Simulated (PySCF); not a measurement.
C₆H₇N, SMILES `Nc1ccccc1`.

Computed with PySCF, LC-wPBE/cc-pVDZ, geometry: GFN2-xTB. No frequency check shows the geometry to be a minimum. Without diffuse functions Rydberg states are missing, so the states' numbers hold for this basis only.

Geometry (Å), atoms numbered from 1:

```
N1      -2.3094   -0.0000   -0.0724
C2      -0.9297    0.0000    0.0007
C3      -0.2191    1.2004    0.0022
C4       1.1617    1.1958    0.0013
C5       1.8606   -0.0000    0.0012
C6       1.1617   -1.1957    0.0013
C7      -0.2190   -1.2004    0.0022
H8      -2.7703   -0.8470    0.2188
H9      -2.7704    0.8469    0.2188
H10     -0.7617    2.1355    0.0022
H11      1.6967    2.1344    0.0046
H12      2.9400    0.0000    0.0027
H13      1.6968   -2.1344    0.0046
H14     -0.7617   -2.1355    0.0022
```

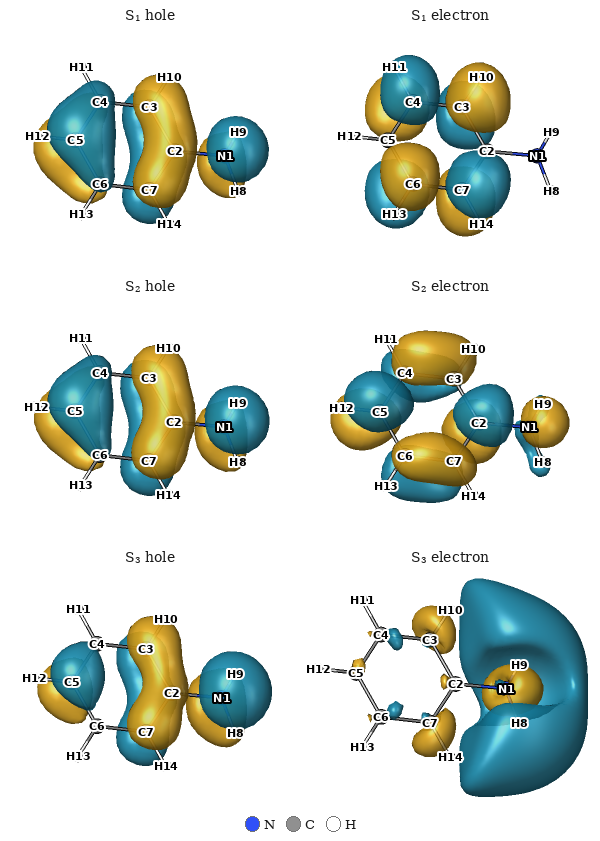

Leading natural transition orbitals (TDA singlet states).

**Describe these excited states.**

By state:
- S₁: 5.32 eV (233 nm), f = 0.052; the leading pair carries 79 %; hole on C5 (18 %), N1 (16 %) and C2, C3 and C7 (13 % each), electron on C4 and C6 (18 % each), C3 and C7 (16 % each) and C2 and C5 (10 % each) (shares are of the whole state, not of the leading pair alone); their centroids lie 0.4 Å apart.
- S₂: 6.29 eV (197 nm), f = 0.162 (bright); the leading pair carries 77 %; hole on N1 (19 %), C5 (15 %) and C3 and C7 (14 % each), electron on C2 (20 %), C5 (16 %) and C3, C4, C6 and C7 (11 % each) (shares are of the whole state, not of the leading pair alone); their centroids lie 0.4 Å apart.
- S₃: 7.15 eV (173 nm), f = 0.011; the leading pair carries 95 %; hole on N1 (42 %), C2, C3 and C7 (11 % each) and C5 (10 %), electron on H8 and H9 (25 % each), N1 (20 %) and H10 and H14 (6 % each); their centroids lie 1.4 Å apart.

The PySCF run took 8.7 min on 1 thread of Arm Neoverse V1, on a shared host, peak memory 0.73 GiB.
